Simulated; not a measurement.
# B3LYP/6-31G(d) (spherical functions) run of C4H6O (vinyl ether)

Aim: the electronic atomisation energy of C4H6O (vinyl ether) at B3LYP/6-31G* (spherical functions), from 4 runs. 

Program for the calculation: unnamed code.

48 further runs of the same task are left out: 48 set aside as unsound or not needed.

## 1. The structure to begin with

The species is C4H6O (11 atoms), meant as a singlet with charge 0. SMILES: `C=COC=C`. The coordinates come from a PBE0-D4/def2-TZVP relaxation. This is one conformer, not always the lowest.

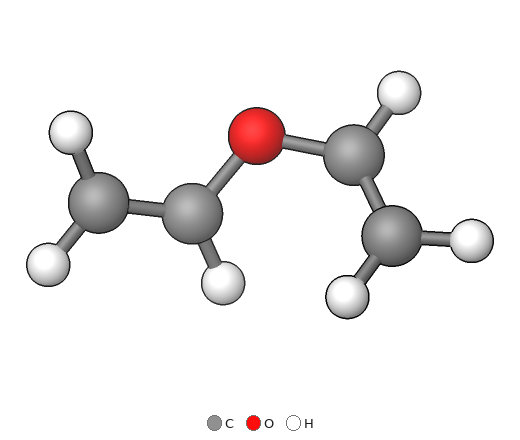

The structure, seen from a chosen angle (carbon grey, oxygen red, hydrogen white).

## 2. A single-point energy at B3LYP/6-31G(d) (spherical functions)

in.yaml reads:

```yaml
crystal:
  periodic: [false, false, false]
  atoms:
    - symbol: C
      position_ang: [-0.560150, 1.374220, 1.162160]
    - symbol: C
      position_ang: [-0.985810, 0.122900, 1.051000]
    - symbol: O
      position_ang: [-0.508650, -0.834390, 0.217800]
    - symbol: C
      position_ang: [0.249700, -0.441100, -0.841770]
    - symbol: C
      position_ang: [1.205150, -1.208700, -1.336880]
    - symbol: H
      position_ang: [0.269950, 1.769030, 0.591660]
    - symbol: H
      position_ang: [-1.047570, 2.029340, 1.870310]
    - symbol: H
      position_ang: [-1.788200, -0.277460, 1.659390]
    - symbol: H
      position_ang: [-0.031470, 0.518490, -1.267840]
    - symbol: H
      position_ang: [1.463400, -2.155000, -0.878990]
    - symbol: H
      position_ang: [1.733670, -0.897320, -2.226850]
basis:
  gaussian:
    orbitals: 6-31G_st_-spherical.json
magnetization:
  spin_polarized: false
hamiltonian:
  xc: {name: B3LYP}
accuracy: high
output: {orbitals: {seedname: orbitals}}
```

The basis set 6-31G* is read from a file made from the Basis Set Exchange's data (not shown).

Started as:

```
dft run in.yaml --threads 1 --pin off --max-ram 3480MiB --events-out events.jsonl --progress --plain --runs-dir runs
```

Output:

```text
Warning: RAYON_NUM_THREADS=1 ignored (pool sized by the plan → 1); use --threads N
Functional definition: B3LYP
  name "B3LYP"
  parameter a0 = 0.2
  parameter ax = 0.72
  parameter ac = 0.81
  exchange = (1 - a0 - ax)*slater_x + ax*b88_x + a0*exact_x
  correlation = (1 - ac)*vwn_rpa_c + ac*lyp_c
2012 factors; integrals over basis functions are off by at most 3.1e-9 eV
mean field evaluation 1: about -6284.6211 eV, gradient 5.1e1 eV
mean field evaluation 2: about -6284.0379 eV, gradient 5.2e1 eV
mean field evaluation 4: about -6290.7620 eV, gradient 2.8e0 eV
mean field evaluation 8: about -6291.0404 eV, gradient 1.8e-1 eV
mean field evaluation 16: about -6291.0404 eV, gradient 1.1e-4 eV
mean field -6291.04044494 eV, -231.1914721312 hartree, gradient 3.7e-8 eV, S^2 0.000000; 0 other end points of the search recorded, 0 dependent functions left out
reference -6291.04048029 eV, -231.1914734302 hartree; 19, 19 occupied and 63, 63 virtual orbitals, 2012 factors
Total energy: -6291.04048029 eV, -231.1914734302 hartree
```

Wall time 7.8 s (1 thread of Arm Neoverse V1, shared host); peak memory 0.27 GiB.

## 3. The C atom

job.yaml reads:

```yaml
crystal:
  periodic: [false, false, false]
  atoms:
    - symbol: C
      position_ang: [0.000000, 0.000000, 0.000000]
basis:
  gaussian: {orbitals: 6-31G_st_-spherical.json}
magnetization: {spin_polarized: true, initial_magnetization: 2}
hamiltonian: {xc: {name: B3LYP}}
accuracy: high
```

The basis set 6-31G* is read from a file made from the Basis Set Exchange's data (not shown).

Run the same way, it converges to -37.84469 Eh (log not shown).

## 4. The H atom

molecule.yaml reads:

```yaml
crystal:
  periodic: [false, false, false]
  atoms:
    - {symbol: H, position_ang: [0.000000, 0.000000, 0.000000]}
basis:
  gaussian: {orbitals: "6-31G*"}
magnetization: {spin_polarized: true, initial_magnetization: 1}
hamiltonian: {xc: {name: B3LYP}}
accuracy: high
```

Started as:

```
dft run molecule.yaml --threads 1 --pin off --max-ram 3480MiB --events-out events.jsonl --progress --plain --runs-dir runs
```

Output (excerpt; [...] marks lines left out):

```text
Warning: RAYON_NUM_THREADS=1 ignored (pool sized by the plan → 1); use --threads N
[... 7 set-up lines as earlier in the session ...]
3 factors; integrals over basis functions are off by at most 5.4e-10 eV
mean field evaluation 1: about -13.6135 eV, gradient 2.1e-1 eV
mean field evaluation 2: about -13.6127 eV, gradient 2.0e-1 eV
mean field evaluation 4: about -13.6131 eV, gradient 4.2e-7 eV
mean field evaluation 8: about -13.6131 eV, gradient 8.0e-10 eV
mean field -13.61309805 eV, -0.5002721262 hartree, gradient 8.6e-9 eV, S^2 0.750000; 0 other end points of the search recorded, 0 dependent functions left out
reference -13.61311596 eV, -0.5002727842 hartree; 1, 0 occupied and 1, 2 virtual orbitals, 3 factors
Total energy: -13.61311596 eV, -0.5002727842 hartree
```

Wall time 0.12 s (1 thread of Arm Neoverse V1, shared host).

## 5. The O atom at the same level

job.yaml reads:

```yaml
basis:
  gaussian: {orbitals: 6-31G_st_-spherical.json}
crystal:
  periodic: [false, false, false]
  atoms:
    - {symbol: O, position_ang: [0.000000, 0.000000, 0.000000]}
accuracy: high
hamiltonian: {xc: {name: B3LYP}}
magnetization: {spin_polarized: true, initial_magnetization: 2}
```

The basis set 6-31G* is read from a file made from the Basis Set Exchange's data (not shown).

Run the same way, it converges to -75.05940 Eh (log not shown).

## 6. Results

At B3LYP/6-31G* (spherical functions):

| quantity | value |
| --- | --- |
| molecule: total energy | -231.19147 Eh |
| molecule: HOMO energy | -6.11 eV |
| molecule: LUMO energy | 0.37 eV |
| molecule: HOMO–LUMO gap | 6.48 eV |
| C atom: total energy | -37.84469 Eh |
| C atom: ⟨S²⟩ | 2.002 |
| H atom: total energy | -0.50027 Eh |
| H atom: ⟨S²⟩ | 0.750 |
| O atom: total energy | -75.05940 Eh |
| O atom: ⟨S²⟩ | 2.002 |
| electronic atomisation energy | 47.665 eV |

Taking the molecule apart into free atoms costs 47.67 eV (1099 kcal/mol), before zero-point energy and without spin-orbit coupling.
